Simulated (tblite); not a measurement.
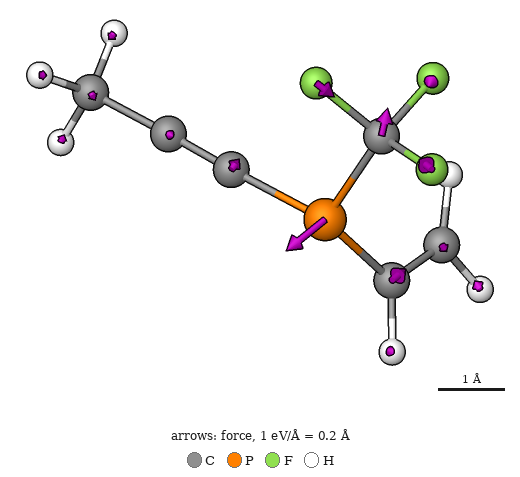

Starting geometry of C6H6F3P with the computed forces as purple arrows. The picture is a ball-and-stick view, seen from a free direction.

Theory: GFN2-xTB geometry optimisation, gas phase (tblite 0.8.0). 

### Is this structure relaxed? If not, where do the atoms go?

It isn't relaxed: the largest force vector, on the P atom, is 4.10 eV/Å. The final displacements have little in common with the starting forces (cosine between the two patterns 0.15). The largest move after the best rigid fit is that of an H atom, 2.01 Å. Largest moves by element: H 2.01 Å, C 0.69 Å, F 0.60 Å, P 0.44 Å. Some distances before and after: C–P 1.827 → 1.898 Å, C–F 1.399 → 1.340 Å, C–P 1.796 → 1.756 Å, C–H 1.113 → 1.078 Å. Among the angles between lasting bonds that change: C–P–C 116.6° → 93.8°, C–P–C 108.7° → 94.6°, C–P–C 112.1° → 101.2°. Over 141 geometry steps the energy falls by 1.340 eV.
